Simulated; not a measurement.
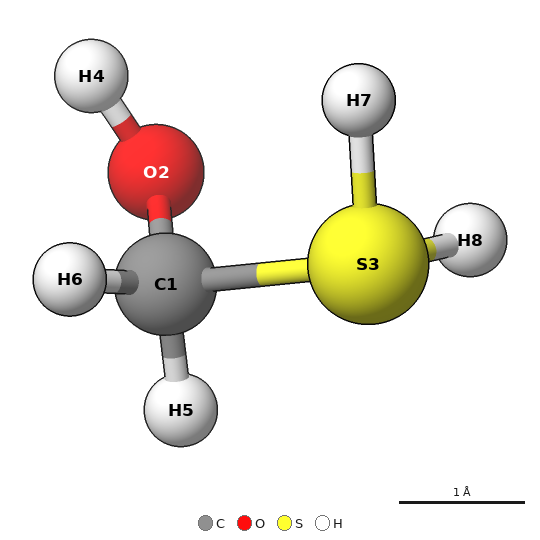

The atoms are numbered. Charge +1, singlet. Computed geometry: PBE0-D4/def2-TZVP optimisation. No frequency run is at hand to confirm it as a minimum.

List the bonds and their lengths.

```tsv
bond	length (Å)
C1–O2	1.340
C1–S3	1.938
C1–H5	1.091
C1–H6	1.093
O2–H4	0.965
S3–H7	1.351
S3–H8	1.352
```

Run time: the PBE0-D4/def2-TZVP run behind this (8 atoms in its input) took 19 s of wall time on 2 threads of Arm Neoverse V1. The host was shared with other jobs. The program was a development build.
